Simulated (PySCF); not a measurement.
Geometry relaxation of CH₇BeN

The run: geometry relaxation of CH₇BeN. Method and program: PBE0-D3(BJ)/def2-SVPD geometry optimisation, gas phase (PySCF 2.14.0).

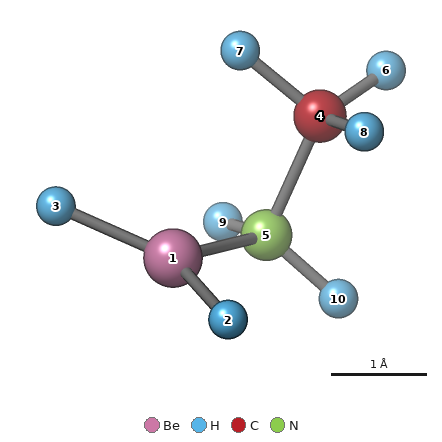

Figure 1. The input geometry (ball-and-stick view, seen at a tilt; atoms are numbered from 1 in the order of the input). Sticks mark near contacts. Bond lengths as drawn: Be–H 1.30 to 1.35 Å, Be–N 1.76 Å, C–H 1.07 to 1.10 Å, C–N 1.45 Å and H–N 0.98 to 1.02 Å.

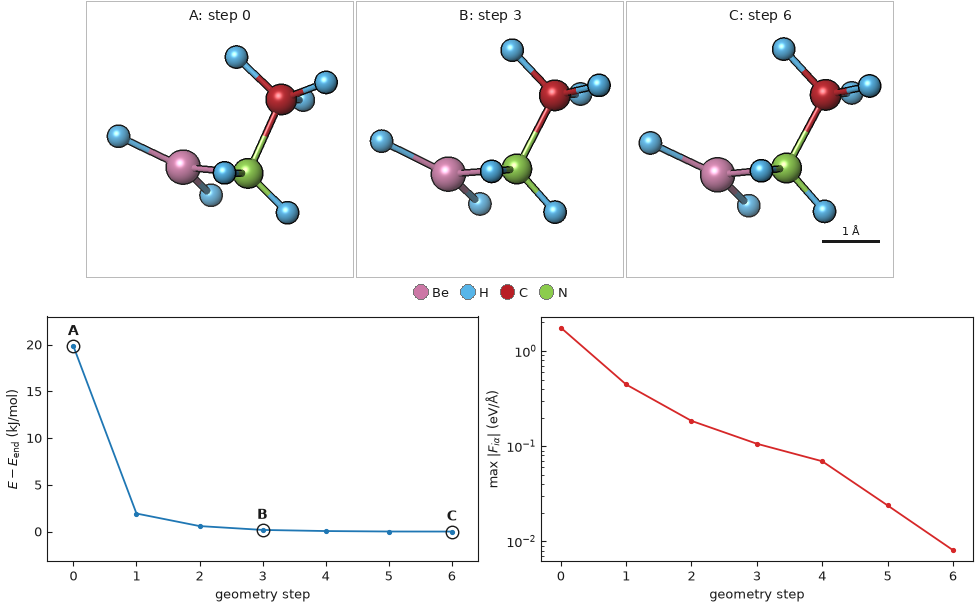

Figure 2. Frames of the relaxation (ball-and-stick view, seen at a tilt) above the curves, on which the letters mark them (steps are counted from 0).

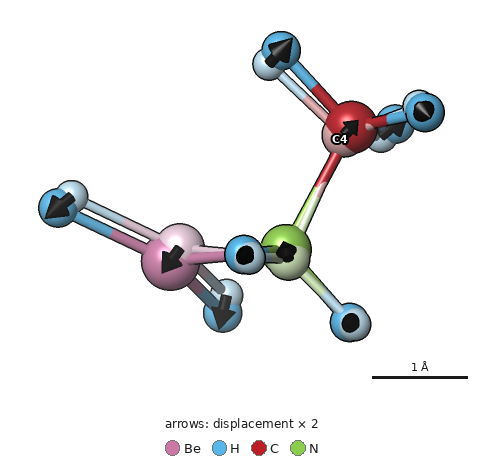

Figure 3. Start (faint) and end (solid) with the displacements as black arrows, magnified 2 times (ball-and-stick view, seen at a tilt). The two geometries are laid on each other by the best rigid fit. The largest moves after the best rigid fit, 0.20 Å, are those of H7 and H8. Largest moves by element: H 0.20 Å, Be 0.17 Å, N 0.13 Å, C 0.11 Å. Among the contacts that change: Be1–H2 1.296 → 1.370 Å, N5–H9 0.984 → 1.018 Å, C4–H6 1.071 → 1.099 Å, Be1–N5 1.758 → 1.779 Å. Among the angles that change: Be1–N5–C4 94.2° → 107.5°, Be1–N5–H9 118.2° → 110.8°, H2–Be1–H3 132.0° → 138.5°. Over 6 geometry steps the energy falls by 19.8 kJ/mol. Largest force component: 1.8 eV/Å at the start, 0.0081 eV/Å at the end. (Atoms are counted from 1 in the order of the input.)

These pictures come from the run below.

## Input file
```
{"job": {"xc": "PBE0", "basis": "def2-SVPD", "d3": "d3bj", "grid": 2, "kind": "geom", "shake": 0.01}, "charge": 0, "multiplicity": 1, "parts": [{"atoms": "0-2", "charge": 0, "multiplicity": 1}, {"atoms": "3-9", "charge": 0, "multiplicity": 1}]}
Be     0.735382     0.133121     0.152493
H      0.760499    -0.434879     1.317595
H     -0.251964     0.282587    -0.760011
C      1.947105     2.155343     0.251642
N      2.248961     0.871021    -0.351949
H      2.693849     2.915828     0.141644
H      1.008146     2.517745    -0.198769
H      1.729997     2.005038     1.306043
H      2.412126     0.984327    -1.315290
H      3.085050     0.493743     0.091610
```

The first line tells a small driver script what to run in PySCF; the rest is the geometry in Å.

Run as:
```bash
OMP_NUM_THREADS=1 python <driver script> task.json out
```

## Output
```
step   0  E = -111.57692158  max force = 0.034348
step   1  E = -111.58374051  max force = 0.008673
step   2  E = -111.58425172  max force = 0.003596
step   3  E = -111.58440900  max force = 0.002067
step   4  E = -111.58445449  max force = 0.001353
step   5  E = -111.58447318  max force = 0.000464
step   6  E = -111.58447537  max force = 0.000157
optimisation converged
```

## Trajectory as extended XYZ (Å, eV, eV/Å), 7 frames, from step=0 to step=6
```
10
Properties=species:S:1:pos:R:3:forces:R:3 step=0 energy=-3036.16268
Be    0.7354    0.1331    0.1525   -0.1642  -0.2631  -1.0402
H     0.7605   -0.4349    1.3176    0.2145  -0.3424   1.0455
H    -0.2520    0.2826   -0.7600   -0.0918   0.1906  -0.2248
C     1.9471    2.1553    0.2516   -1.2490   0.2911  -0.0266
N     2.2490    0.8710   -0.3519    0.1443  -0.2590   1.7663
H     2.6938    2.9158    0.1416    0.8184   0.5390  -0.1606
H     1.0082    2.5177   -0.1988    0.1103   0.1131   0.0003
H     1.7300    2.0050    1.3060    0.0717  -0.0266   0.4590
H     2.4121    0.9843   -1.3153    0.2189  -0.0379  -1.6304
H     3.0850    0.4937    0.0916   -0.0732  -0.2048  -0.1884
10
Properties=species:S:1:pos:R:3:forces:R:3 step=1 energy=-3036.34824
Be    0.7043    0.0224    0.1125    0.0739  -0.1133  -0.2642
H     0.8031   -0.5657    1.3295    0.0469  -0.0283   0.1845
H    -0.2462    0.1874   -0.8527   -0.0399   0.0549  -0.0409
C     1.9534    2.2273    0.2684   -0.3268  -0.0218   0.0165
N     2.1997    0.8950   -0.3130   -0.1663   0.3353   0.4460
H     2.7746    2.9352    0.1134    0.1338  -0.0106  -0.0242
H     1.0378    2.6364   -0.1812    0.0543   0.0223  -0.0267
H     1.7608    2.1110    1.3433    0.0936   0.0111   0.0002
H     2.3587    0.9842   -1.3093    0.0562  -0.1180  -0.1890
H     3.0229    0.4906    0.1241    0.0742  -0.1316  -0.1023
10
Properties=species:S:1:pos:R:3:forces:R:3 step=2 energy=-3036.36215
Be    0.7059    0.0043    0.1024    0.0404  -0.0625  -0.1238
H     0.8189   -0.5779    1.3321    0.0014  -0.0122   0.0547
H    -0.2402    0.1816   -0.8706   -0.0191   0.0053   0.0028
C     1.9456    2.2384    0.2732    0.0178  -0.0157  -0.0419
N     2.1875    0.9027   -0.3019   -0.1285   0.1361   0.1849
H     2.7864    2.9246    0.1066    0.0138   0.0135   0.0126
H     1.0384    2.6616   -0.1782    0.0340  -0.0242  -0.0227
H     1.7681    2.1324    1.3513    0.0379  -0.0076  -0.0098
H     2.3477    0.9737   -1.3033   -0.0093  -0.0228  -0.0360
H     3.0109    0.4825    0.1235    0.0118  -0.0100  -0.0210
10
Properties=species:S:1:pos:R:3:forces:R:3 step=3 energy=-3036.36643
Be    0.7054   -0.0135    0.0930    0.0029  -0.0167  -0.0041
H     0.8192   -0.5980    1.3285   -0.0056  -0.0013  -0.0241
H    -0.2435    0.1635   -0.8800    0.0087  -0.0134   0.0078
C     1.9495    2.2504    0.2756    0.1063  -0.0034  -0.0417
N     2.1753    0.9113   -0.2911   -0.0413  -0.0071   0.0191
H     2.8000    2.9246    0.1019   -0.0226   0.0025   0.0070
H     1.0483    2.6783   -0.1801   -0.0081   0.0074   0.0067
H     1.7822    2.1515    1.3553   -0.0142   0.0058  -0.0001
H     2.3336    0.9718   -1.2953   -0.0230   0.0127   0.0218
H     2.9992    0.4840    0.1272   -0.0031   0.0133   0.0075
10
Properties=species:S:1:pos:R:3:forces:R:3 step=4 energy=-3036.36767
Be    0.7033   -0.0240    0.0895   -0.0057   0.0036   0.0305
H     0.8170   -0.6153    1.3223   -0.0036  -0.0014  -0.0307
H    -0.2443    0.1468   -0.8854    0.0101  -0.0124  -0.0004
C     1.9551    2.2583    0.2761    0.0696   0.0033  -0.0178
N     2.1669    0.9152   -0.2845   -0.0116  -0.0181  -0.0146
H     2.8103    2.9250    0.0971   -0.0122  -0.0026  -0.0010
H     1.0565    2.6928   -0.1786   -0.0108   0.0037   0.0079
H     1.7907    2.1671    1.3567   -0.0188   0.0029   0.0023
H     2.3224    0.9723   -1.2893   -0.0140   0.0106   0.0151
H     2.9911    0.4855    0.1310   -0.0031   0.0103   0.0086
10
Properties=species:S:1:pos:R:3:forces:R:3 step=5 energy=-3036.36817
Be    0.7005   -0.0299    0.0891   -0.0027   0.0076   0.0239
H     0.8148   -0.6305    1.3159   -0.0014  -0.0025  -0.0129
H    -0.2433    0.1326   -0.8900    0.0037  -0.0047  -0.0051
C     1.9605    2.2644    0.2763    0.0122   0.0077   0.0011
N     2.1602    0.9180   -0.2796    0.0053  -0.0061  -0.0116
H     2.8192    2.9246    0.0922   -0.0017  -0.0022  -0.0015
H     1.0633    2.7042   -0.1764   -0.0034   0.0008   0.0030
H     1.7967    2.1797    1.3577   -0.0069  -0.0007  -0.0003
H     2.3126    0.9735   -1.2848   -0.0036   0.0003   0.0023
H     2.9847    0.4872    0.1343   -0.0014  -0.0003   0.0011
10
Properties=species:S:1:pos:R:3:forces:R:3 step=6 energy=-3036.36823
Be    0.6995   -0.0301    0.0902   -0.0004   0.0033   0.0081
H     0.8140   -0.6346    1.3142   -0.0006  -0.0015  -0.0022
H    -0.2422    0.1291   -0.8915    0.0007  -0.0008  -0.0030
C     1.9619    2.2660    0.2764   -0.0028   0.0016   0.0024
N     2.1588    0.9186   -0.2786    0.0043   0.0022  -0.0035
H     2.8214    2.9246    0.0911    0.0011  -0.0008  -0.0002
H     1.0648    2.7071   -0.1755    0.0003  -0.0007  -0.0003
H     1.7978    2.1824    1.3579   -0.0007  -0.0007  -0.0002
H     2.3099    0.9734   -1.2839   -0.0018  -0.0015  -0.0008
H     2.9832    0.4873    0.1347   -0.0002  -0.0011  -0.0003
```

## Results in brief

| quantity | value |
| --- | --- |
| outcome | converged |
| total energy | −111.584475 hartree |
| dipole moment | 5.85 D |
| point group | Cs |
| hardware | 1 CPU thread, shared host |
| wall time | 22 s |
| peak memory | 0.52 GiB |

Hardware: one thread of Arm Neoverse V1. The machine was shared with other jobs.
